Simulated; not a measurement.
## Molecular dynamics, with input and output: BNH$_{5}$F (part 1 of 4)

BNH$_{5}$F, computed with RKS PBE0-D4/def2-SVP.

It belongs to a series of runs on one base structure; here: dynamics from the highest image of the converged band. Figures and captions count atoms from 1; the log counts them from 0 in places.

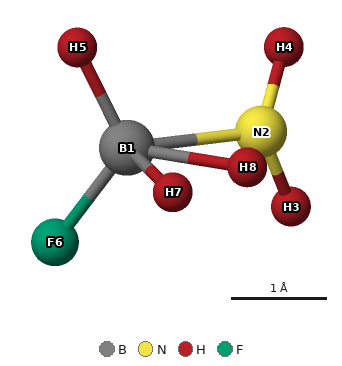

Fig. 1: The input geometry (ball-and-stick view, seen at a tilt; atoms are numbered from 1 in the order of the input). Bond lengths as drawn: B–F 1.36 Å, B–H 1.21 to 1.44 Å, B–N 1.56 Å and H–N 1.01 to 1.02 Å.

### Input
```yaml
crystal:
  periodic: [false, false, false]
  atoms:
    - { symbol: B, position_ang: [-0.030646, 0.13209, 0.269069] }
    - { symbol: "N", position_ang: [0.040041, 0.248353, 1.822128] }
    - { symbol: H, position_ang: [-0.819798, 0.012122, 2.309022] }
    - { symbol: H, position_ang: [0.862085, -0.10554, 2.299555] }
    - { symbol: H, position_ang: [1.058034, 0.005453, -0.252563] }
    - { symbol: F, position_ang: [-1.08543, -0.574927, -0.210462] }
    - { symbol: H, position_ang: [-0.325002, 1.499772, 0.053566] }
    - { symbol: H, position_ang: [-0.151683, 1.338176, 1.045084] }
basis:
  gaussian: { orbitals: def2-SVP }
hamiltonian:
  xc: pbe0
  dispersion: d4
md:
  timestep: 0.5
  n_steps: 200
  ensemble: nve
  temperature: 300.0
  initial_velocities: maxwell_boltzmann
  seed: 4371
```

Run on 2 threads of Arm Neoverse V1, 24 GiB of memory available, shared host.

Launch command:
```bash
dft run input.yaml --threads 2 --pin off --max-ram 3072MiB --backend cpu --events-out ev --progress --plain --runs-dir out
```

### Output
```
Engine: dft, aarch64-unknown-linux-gnu
Functional definition: PBE0
  parameter a = 0.25
  parameter kappa = 0.804
  parameter beta = 0.06672455060314922
  exchange = (1 - a)*pbe_x(kappa = kappa, mu = beta*pi^2/3) + a*exact_x
  correlation = pbe_c(beta = beta)
738 factors; integrals over basis functions are off by at most 5.2e-4 eV
mean field evaluation 1: about -4951.5357 eV, gradient 4.7e1 eV
mean field evaluation 2: about -4948.3123 eV, gradient 6.1e1 eV
mean field evaluation 4: about -4955.7344 eV, gradient 1.6e0 eV
mean field evaluation 8: about -4955.7381 eV, gradient 9.5e-3 eV
mean field -4955.73811443 eV, -182.1200165853 hartree, gradient 8.2e-5 eV, S^2 0.000000; 0 other end points of the search recorded, 0 dependent functions left out
the calculation of the forces begins
reference -4955.73813610 eV, -182.1200173816 hartree; 13, 13 occupied and 54, 54 virtual orbitals, 738 factors
md step     0: t =     0.00 fs  T =   300.0 K  F+E_penalty+E_count = -4955.80599750 eV  E_kin = 0.232668 eV  conserved = -4955.57332950 eV  (22 SCF iters)
these checks for a lower state are left out or cut short: starts, cluster_reference, orbital_swaps, neighbouring_geometries, increment
738 factors; integrals over basis functions are off by at most 5.1e-4 eV
mean field evaluation 16: about -4955.7327 eV, gradient 2.4e-2 eV
mean field -4955.73271379 eV, -182.1198181156 hartree, gradient 2.6e-5 eV, S^2 0.000000; 0 other end points of the search recorded, 0 dependent functions left out
the calculation of the forces begins
reference -4955.73273541 eV, -182.1198189101 hartree; 13, 13 occupied and 54, 54 virtual orbitals, 738 factors
md step     1: t =     0.50 fs  T =   293.5 K  F+E_penalty+E_count = -4955.80084340 eV  E_kin = 0.227595 eV  conserved = -4955.57324835 eV  (24 SCF iters, 3 dispersion substeps)
[... from here on the SCF iterations and repeated set-up lines of each step are left out, up to the last step ...]
md step     2: t =     1.00 fs  T =   275.2 K  F+E_penalty+E_count = -4955.78650825 eV  E_kin = 0.213459 eV  conserved = -4955.57304892 eV  (24 SCF iters, 3 dispersion substeps)
md step     3: t =     1.50 fs  T =   249.2 K  F+E_penalty+E_count = -4955.76606407 eV  E_kin = 0.193272 eV  conserved = -4955.57279243 eV  (24 SCF iters, 3 dispersion substeps)
md step     4: t =     2.00 fs  T =   220.4 K  F+E_penalty+E_count = -4955.74347892 eV  E_kin = 0.170918 eV  conserved = -4955.57256091 eV  (24 SCF iters, 3 dispersion substeps)
md step     5: t =     2.50 fs  T =   193.3 K  F+E_penalty+E_count = -4955.72235010 eV  E_kin = 0.149929 eV  conserved = -4955.57242094 eV  (24 SCF iters, 3 dispersion substeps)
md step     6: t =     3.00 fs  T =   170.8 K  F+E_penalty+E_count = -4955.70487986 eV  E_kin = 0.132486 eV  conserved = -4955.57239369 eV  (24 SCF iters, 3 dispersion substeps)
md step     7: t =     3.50 fs  T =   153.6 K  F+E_penalty+E_count = -4955.69154197 eV  E_kin = 0.119092 eV  conserved = -4955.57245041 eV  (25 SCF iters, 3 dispersion substeps)
md step     8: t =     4.00 fs  T =   140.5 K  F+E_penalty+E_count = -4955.68150624 eV  E_kin = 0.108971 eV  conserved = -4955.57253515 eV  (25 SCF iters, 3 dispersion substeps)
md step     9: t =     4.50 fs  T =   130.1 K  F+E_penalty+E_count = -4955.67348650 eV  E_kin = 0.100890 eV  conserved = -4955.57259638 eV  (25 SCF iters, 3 dispersion substeps)
md step    10: t =     5.00 fs  T =   121.1 K  F+E_penalty+E_count = -4955.66652906 eV  E_kin = 0.093919 eV  conserved = -4955.57260982 eV  (25 SCF iters, 3 dispersion substeps)
md step    11: t =     5.50 fs  T =   113.2 K  F+E_penalty+E_count = -4955.66039815 eV  E_kin = 0.087817 eV  conserved = -4955.57258155 eV  (25 SCF iters, 3 dispersion substeps)
md step    12: t =     6.00 fs  T =   107.0 K  F+E_penalty+E_count = -4955.65549349 eV  E_kin = 0.082956 eV  conserved = -4955.57253772 eV  (25 SCF iters, 3 dispersion substeps)
md step    13: t =     6.50 fs  T =   103.1 K  F+E_penalty+E_count = -4955.65245238 eV  E_kin = 0.079943 eV  conserved = -4955.57250902 eV  (24 SCF iters, 3 dispersion substeps)
md step    14: t =     7.00 fs  T =   102.1 K  F+E_penalty+E_count = -4955.65167761 eV  E_kin = 0.079160 eV  conserved = -4955.57251717 eV  (24 SCF iters, 3 dispersion substeps)
md step    15: t =     7.50 fs  T =   103.7 K  F+E_penalty+E_count = -4955.65301080 eV  E_kin = 0.080444 eV  conserved = -4955.57256639 eV  (25 SCF iters, 3 dispersion substeps)
md step    16: t =     8.00 fs  T =   107.1 K  F+E_penalty+E_count = -4955.65568737 eV  E_kin = 0.083045 eV  conserved = -4955.57264234 eV  (24 SCF iters, 3 dispersion substeps)
md step    17: t =     8.50 fs  T =   110.7 K  F+E_penalty+E_count = -4955.65857129 eV  E_kin = 0.085855 eV  conserved = -4955.57271626 eV  (23 SCF iters, 3 dispersion substeps)
md step    18: t =     9.00 fs  T =   113.2 K  F+E_penalty+E_count = -4955.66057204 eV  E_kin = 0.087818 eV  conserved = -4955.57275437 eV  (24 SCF iters, 3 dispersion substeps)
md step    19: t =     9.50 fs  T =   114.0 K  F+E_penalty+E_count = -4955.66113920 eV  E_kin = 0.088407 eV  conserved = -4955.57273206 eV  (22 SCF iters, 3 dispersion substeps)
md step    20: t =    10.00 fs  T =   113.5 K  F+E_penalty+E_count = -4955.66064369 eV  E_kin = 0.087994 eV  conserved = -4955.57264987 eV  (24 SCF iters, 3 dispersion substeps)
md step    21: t =    10.50 fs  T =   113.2 K  F+E_penalty+E_count = -4955.66036967 eV  E_kin = 0.087829 eV  conserved = -4955.57254087 eV  (24 SCF iters, 3 dispersion substeps)
md step    22: t =    11.00 fs  T =   115.5 K  F+E_penalty+E_count = -4955.66199868 eV  E_kin = 0.089539 eV  conserved = -4955.57245967 eV  (23 SCF iters, 3 dispersion substeps)
md step    23: t =    11.50 fs  T =   121.6 K  F+E_penalty+E_count = -4955.66677180 eV  E_kin = 0.094317 eV  conserved = -4955.57245435 eV  (23 SCF iters, 3 dispersion substeps)
md step    24: t =    12.00 fs  T =   131.8 K  F+E_penalty+E_count = -4955.67476299 eV  E_kin = 0.102226 eV  conserved = -4955.57253660 eV  (24 SCF iters, 3 dispersion substeps)
md step    25: t =    12.50 fs  T =   144.5 K  F+E_penalty+E_count = -4955.68470532 eV  E_kin = 0.112033 eV  conserved = -4955.57267239 eV  (23 SCF iters, 3 dispersion substeps)
md step    26: t =    13.00 fs  T =   156.9 K  F+E_penalty+E_count = -4955.69450976 eV  E_kin = 0.121710 eV  conserved = -4955.57280000 eV  (24 SCF iters, 3 dispersion substeps)
md step    27: t =    13.50 fs  T =   166.8 K  F+E_penalty+E_count = -4955.70220296 eV  E_kin = 0.129339 eV  conserved = -4955.57286377 eV  (23 SCF iters, 3 dispersion substeps)
md step    28: t =    14.00 fs  T =   172.7 K  F+E_penalty+E_count = -4955.70677860 eV  E_kin = 0.133937 eV  conserved = -4955.57284116 eV  (23 SCF iters, 3 dispersion substeps)
md step    29: t =    14.50 fs  T =   175.1 K  F+E_penalty+E_count = -4955.70854903 eV  E_kin = 0.135799 eV  conserved = -4955.57274980 eV  (23 SCF iters, 3 dispersion substeps)
md step    30: t =    15.00 fs  T =   175.7 K  F+E_penalty+E_count = -4955.70888205 eV  E_kin = 0.136246 eV  conserved = -4955.57263587 eV  (24 SCF iters, 3 dispersion substeps)
md step    31: t =    15.50 fs  T =   176.6 K  F+E_penalty+E_count = -4955.70949979 eV  E_kin = 0.136948 eV  conserved = -4955.57255139 eV  (23 SCF iters, 3 dispersion substeps)
md step    32: t =    16.00 fs  T =   179.4 K  F+E_penalty+E_count = -4955.71167978 eV  E_kin = 0.139147 eV  conserved = -4955.57253296 eV  (23 SCF iters, 3 dispersion substeps)
md step    33: t =    16.50 fs  T =   184.5 K  F+E_penalty+E_count = -4955.71569235 eV  E_kin = 0.143104 eV  conserved = -4955.57258791 eV  (24 SCF iters, 3 dispersion substeps)
md step    34: t =    17.00 fs  T =   190.8 K  F+E_penalty+E_count = -4955.72068070 eV  E_kin = 0.147988 eV  conserved = -4955.57269258 eV  (23 SCF iters, 3 dispersion substeps)
md step    35: t =    17.50 fs  T =   196.2 K  F+E_penalty+E_count = -4955.72500007 eV  E_kin = 0.152200 eV  conserved = -4955.57280045 eV  (23 SCF iters, 3 dispersion substeps)
md step    36: t =    18.00 fs  T =   198.6 K  F+E_penalty+E_count = -4955.72691433 eV  E_kin = 0.154057 eV  conserved = -4955.57285748 eV  (24 SCF iters, 3 dispersion substeps)
md step    37: t =    18.50 fs  T =   196.8 K  F+E_penalty+E_count = -4955.72547807 eV  E_kin = 0.152655 eV  conserved = -4955.57282343 eV  (24 SCF iters, 3 dispersion substeps)
md step    38: t =    19.00 fs  T =   191.5 K  F+E_penalty+E_count = -4955.72121473 eV  E_kin = 0.148525 eV  conserved = -4955.57268951 eV  (24 SCF iters, 3 dispersion substeps)
md step    39: t =    19.50 fs  T =   185.3 K  F+E_penalty+E_count = -4955.71622805 eV  E_kin = 0.143743 eV  conserved = -4955.57248528 eV  (23 SCF iters, 3 dispersion substeps)
md step    40: t =    20.00 fs  T =   182.4 K  F+E_penalty+E_count = -4955.71371460 eV  E_kin = 0.141446 eV  conserved = -4955.57226842 eV  (23 SCF iters, 3 dispersion substeps)
md step    41: t =    20.50 fs  T =   186.9 K  F+E_penalty+E_count = -4955.71707056 eV  E_kin = 0.144970 eV  conserved = -4955.57210057 eV  (23 SCF iters, 3 dispersion substeps)
md step    42: t =    21.00 fs  T =   202.4 K  F+E_penalty+E_count = -4955.72896107 eV  E_kin = 0.156944 eV  conserved = -4955.57201727 eV  (23 SCF iters, 3 dispersion substeps)
md step    43: t =    21.50 fs  T =   230.5 K  F+E_penalty+E_count = -4955.75078914 eV  E_kin = 0.178775 eV  conserved = -4955.57201410 eV  (24 SCF iters, 3 dispersion substeps)
md step    44: t =    22.00 fs  T =   271.7 K  F+E_penalty+E_count = -4955.78277397 eV  E_kin = 0.210714 eV  conserved = -4955.57205956 eV  (24 SCF iters, 3 dispersion substeps)
md step    45: t =    22.50 fs  T =   325.3 K  F+E_penalty+E_count = -4955.82445220 eV  E_kin = 0.252325 eV  conserved = -4955.57212727 eV  (23 SCF iters, 3 dispersion substeps)
md step    46: t =    23.00 fs  T =   390.6 K  F+E_penalty+E_count = -4955.87513124 eV  E_kin = 0.302905 eV  conserved = -4955.57222576 eV  (23 SCF iters, 3 dispersion substeps)
md step    47: t =    23.50 fs  T =   466.0 K  F+E_penalty+E_count = -4955.93385263 eV  E_kin = 0.361445 eV  conserved = -4955.57240761 eV  (23 SCF iters, 3 dispersion substeps)
md step    48: t =    24.00 fs  T =   549.3 K  F+E_penalty+E_count = -4955.99873930 eV  E_kin = 0.425994 eV  conserved = -4955.57274521 eV  (24 SCF iters, 3 dispersion substeps)
md step    49: t =    24.50 fs  T =   635.5 K  F+E_penalty+E_count = -4956.06610353 eV  E_kin = 0.492841 eV  conserved = -4955.57326207 eV  (24 SCF iters, 3 dispersion substeps)
md step    50: t =    25.00 fs  T =   717.6 K  F+E_penalty+E_count = -4956.13032841 eV  E_kin = 0.556507 eV  conserved = -4955.57382115 eV  (24 SCF iters, 3 dispersion substeps)
md step    51: t =    25.50 fs  T =   789.1 K  F+E_penalty+E_count = -4956.18603889 eV  E_kin = 0.611989 eV  conserved = -4955.57405035 eV  (23 SCF iters, 3 dispersion substeps)
md step    52: t =    26.00 fs  T =   850.7 K  F+E_penalty+E_count = -4956.23331377 eV  E_kin = 0.659798 eV  conserved = -4955.57351579 eV  (23 SCF iters, 3 dispersion substeps)
md step    53: t =    26.50 fs  T =   916.4 K  F+E_penalty+E_count = -4956.28300587 eV  E_kin = 0.710709 eV  conserved = -4955.57229676 eV  (23 SCF iters, 3 dispersion substeps)
md step    54: t =    27.00 fs  T =  1009.4 K  F+E_penalty+E_count = -4956.35426463 eV  E_kin = 0.782841 eV  conserved = -4955.57142366 eV  (23 SCF iters, 3 dispersion substeps)
md step    55: t =    27.50 fs  T =  1144.3 K  F+E_penalty+E_count = -4956.45952969 eV  E_kin = 0.887438 eV  conserved = -4955.57209177 eV  (22 SCF iters, 3 dispersion substeps)
md step    56: t =    28.00 fs  T =  1308.2 K  F+E_penalty+E_count = -4956.58870333 eV  E_kin = 1.014567 eV  conserved = -4955.57413587 eV  (22 SCF iters, 3 dispersion substeps)
md step    57: t =    28.50 fs  T =  1465.0 K  F+E_penalty+E_count = -4956.71224131 eV  E_kin = 1.136162 eV  conserved = -4955.57607927 eV  (23 SCF iters, 3 dispersion substeps)
md step    58: t =    29.00 fs  T =  1579.7 K  F+E_penalty+E_count = -4956.80194395 eV  E_kin = 1.225176 eV  conserved = -4955.57676790 eV  (24 SCF iters, 3 dispersion substeps)
md step    59: t =    29.50 fs  T =  1639.4 K  F+E_penalty+E_count = -4956.84765971 eV  E_kin = 1.271437 eV  conserved = -4955.57622231 eV  (23 SCF iters, 3 dispersion substeps)
md step    60: t =    30.00 fs  T =  1653.5 K  F+E_penalty+E_count = -4956.85755590 eV  E_kin = 1.282400 eV  conserved = -4955.57515540 eV  (23 SCF iters, 3 dispersion substeps)
md step    61: t =    30.50 fs  T =  1642.6 K  F+E_penalty+E_count = -4956.84810488 eV  E_kin = 1.273911 eV  conserved = -4955.57419434 eV  (23 SCF iters, 3 dispersion substeps)
md step    62: t =    31.00 fs  T =  1626.0 K  F+E_penalty+E_count = -4956.83465797 eV  E_kin = 1.261069 eV  conserved = -4955.57358928 eV  (23 SCF iters, 3 dispersion substeps)
md step    63: t =    31.50 fs  T =  1616.8 K  F+E_penalty+E_count = -4956.82727175 eV  E_kin = 1.253951 eV  conserved = -4955.57332076 eV  (23 SCF iters, 3 dispersion substeps)
md step    64: t =    32.00 fs  T =  1621.3 K  F+E_penalty+E_count = -4956.83067568 eV  E_kin = 1.257401 eV  conserved = -4955.57327516 eV  (22 SCF iters, 3 dispersion substeps)
md step    65: t =    32.50 fs  T =  1640.7 K  F+E_penalty+E_count = -4956.84584612 eV  E_kin = 1.272487 eV  conserved = -4955.57335939 eV  (23 SCF iters, 3 dispersion substeps)
md step    66: t =    33.00 fs  T =  1673.4 K  F+E_penalty+E_count = -4956.87137539 eV  E_kin = 1.297828 eV  conserved = -4955.57354786 eV  (23 SCF iters, 3 dispersion substeps)
md step    67: t =    33.50 fs  T =  1714.9 K  F+E_penalty+E_count = -4956.90387501 eV  E_kin = 1.330001 eV  conserved = -4955.57387440 eV  (24 SCF iters, 3 dispersion substeps)
md step    68: t =    34.00 fs  T =  1757.7 K  F+E_penalty+E_count = -4956.93754043 eV  E_kin = 1.363163 eV  conserved = -4955.57437695 eV  (24 SCF iters, 3 dispersion substeps)
md step    69: t =    34.50 fs  T =  1790.6 K  F+E_penalty+E_count = -4956.96370900 eV  E_kin = 1.388694 eV  conserved = -4955.57501491 eV  (23 SCF iters, 3 dispersion substeps)
md step    70: t =    35.00 fs  T =  1800.1 K  F+E_penalty+E_count = -4956.97165908 eV  E_kin = 1.396075 eV  conserved = -4955.57558421 eV  (23 SCF iters, 3 dispersion substeps)
md step    71: t =    35.50 fs  T =  1774.4 K  F+E_penalty+E_count = -4956.95186883 eV  E_kin = 1.376171 eV  conserved = -4955.57569815 eV  (23 SCF iters, 3 dispersion substeps)
md step    72: t =    36.00 fs  T =  1710.8 K  F+E_penalty+E_count = -4956.90182312 eV  E_kin = 1.326853 eV  conserved = -4955.57497009 eV  (24 SCF iters, 3 dispersion substeps)
md step    73: t =    36.50 fs  T =  1622.1 K  F+E_penalty+E_count = -4956.83145592 eV  E_kin = 1.258009 eV  conserved = -4955.57344733 eV  (23 SCF iters, 3 dispersion substeps)
md step    74: t =    37.00 fs  T =  1534.6 K  F+E_penalty+E_count = -4956.76209345 eV  E_kin = 1.190181 eV  conserved = -4955.57191234 eV  (24 SCF iters, 3 dispersion substeps)
md step    75: t =    37.50 fs  T =  1474.7 K  F+E_penalty+E_count = -4956.71515950 eV  E_kin = 1.143748 eV  conserved = -4955.57141102 eV  (24 SCF iters, 3 dispersion substeps)
md step    76: t =    38.00 fs  T =  1451.0 K  F+E_penalty+E_count = -4956.69755383 eV  E_kin = 1.125330 eV  conserved = -4955.57222429 eV  (23 SCF iters, 3 dispersion substeps)
md step    77: t =    38.50 fs  T =  1449.2 K  F+E_penalty+E_count = -4956.69755104 eV  E_kin = 1.123939 eV  conserved = -4955.57361225 eV  (22 SCF iters, 3 dispersion substeps)
md step    78: t =    39.00 fs  T =  1444.4 K  F+E_penalty+E_count = -4956.69484423 eV  E_kin = 1.120184 eV  conserved = -4955.57466014 eV  (26 SCF iters, 3 dispersion substeps)
md step    79: t =    39.50 fs  T =  1416.6 K  F+E_penalty+E_count = -4956.67363711 eV  E_kin = 1.098622 eV  conserved = -4955.57501507 eV  (23 SCF iters, 3 dispersion substeps)
md step    80: t =    40.00 fs  T =  1358.4 K  F+E_penalty+E_count = -4956.62836871 eV  E_kin = 1.053548 eV  conserved = -4955.57482097 eV  (27 SCF iters, 3 dispersion substeps)
md step    81: t =    40.50 fs  T =  1273.7 K  F+E_penalty+E_count = -4956.56214628 eV  E_kin = 0.987805 eV  conserved = -4955.57434133 eV  (26 SCF iters, 3 dispersion substeps)
md step    82: t =    41.00 fs  T =  1172.3 K  F+E_penalty+E_count = -4956.48293135 eV  E_kin = 0.909175 eV  conserved = -4955.57375667 eV  (26 SCF iters, 3 dispersion substeps)
md step    83: t =    41.50 fs  T =  1066.9 K  F+E_penalty+E_count = -4956.40060989 eV  E_kin = 0.827446 eV  conserved = -4955.57316428 eV  (26 SCF iters, 3 dispersion substeps)
md step    84: t =    42.00 fs  T =   970.4 K  F+E_penalty+E_count = -4956.32522067 eV  E_kin = 0.752581 eV  conserved = -4955.57264004 eV  (27 SCF iters, 3 dispersion substeps)
md step    85: t =    42.50 fs  T =   893.9 K  F+E_penalty+E_count = -4956.26555852 eV  E_kin = 0.693278 eV  conserved = -4955.57228037 eV  (24 SCF iters, 3 dispersion substeps)
md step    86: t =    43.00 fs  T =   845.0 K  F+E_penalty+E_count = -4956.22755776 eV  E_kin = 0.655347 eV  conserved = -4955.57221026 eV  (24 SCF iters, 3 dispersion substeps)
md step    87: t =    43.50 fs  T =   825.0 K  F+E_penalty+E_count = -4956.21238213 eV  E_kin = 0.639836 eV  conserved = -4955.57254637 eV  (24 SCF iters, 3 dispersion substeps)
md step    88: t =    44.00 fs  T =   827.2 K  F+E_penalty+E_count = -4956.21483020 eV  E_kin = 0.641525 eV  conserved = -4955.57330478 eV  (23 SCF iters, 3 dispersion substeps)
md step    89: t =    44.50 fs  T =   837.0 K  F+E_penalty+E_count = -4956.22345185 eV  E_kin = 0.649175 eV  conserved = -4955.57427733 eV  (23 SCF iters, 3 dispersion substeps)
md step    90: t =    45.00 fs  T =   836.9 K  F+E_penalty+E_count = -4956.22408521 eV  E_kin = 0.649100 eV  conserved = -4955.57498512 eV  (23 SCF iters, 3 dispersion substeps)
md step    91: t =    45.50 fs  T =   815.2 K  F+E_penalty+E_count = -4956.20716386 eV  E_kin = 0.632275 eV  conserved = -4955.57488877 eV  (23 SCF iters, 3 dispersion substeps)
md step    92: t =    46.00 fs  T =   775.4 K  F+E_penalty+E_count = -4956.17530592 eV  E_kin = 0.601399 eV  conserved = -4955.57390653 eV  (23 SCF iters, 3 dispersion substeps)
md step    93: t =    46.50 fs  T =   736.1 K  F+E_penalty+E_count = -4956.14370430 eV  E_kin = 0.570916 eV  conserved = -4955.57278839 eV  (24 SCF iters, 3 dispersion substeps)
md step    94: t =    47.00 fs  T =   717.2 K  F+E_penalty+E_count = -4956.12878576 eV  E_kin = 0.556218 eV  conserved = -4955.57256790 eV  (24 SCF iters, 3 dispersion substeps)
md step    95: t =    47.50 fs  T =   722.2 K  F+E_penalty+E_count = -4956.13351124 eV  E_kin = 0.560110 eV  conserved = -4955.57340092 eV  (24 SCF iters, 3 dispersion substeps)
md step    96: t =    48.00 fs  T =   736.0 K  F+E_penalty+E_count = -4956.14518426 eV  E_kin = 0.570783 eV  conserved = -4955.57440147 eV  (24 SCF iters, 3 dispersion substeps)
md step    97: t =    48.50 fs  T =   739.1 K  F+E_penalty+E_count = -4956.14792391 eV  E_kin = 0.573180 eV  conserved = -4955.57474408 eV  (24 SCF iters, 3 dispersion substeps)
md step    98: t =    49.00 fs  T =   722.7 K  F+E_penalty+E_count = -4956.13491193 eV  E_kin = 0.560505 eV  conserved = -4955.57440669 eV  (23 SCF iters, 3 dispersion substeps)
md step    99: t =    49.50 fs  T =   690.8 K  F+E_penalty+E_count = -4956.10959794 eV  E_kin = 0.535753 eV  conserved = -4955.57384505 eV  (24 SCF iters, 3 dispersion substeps)
```
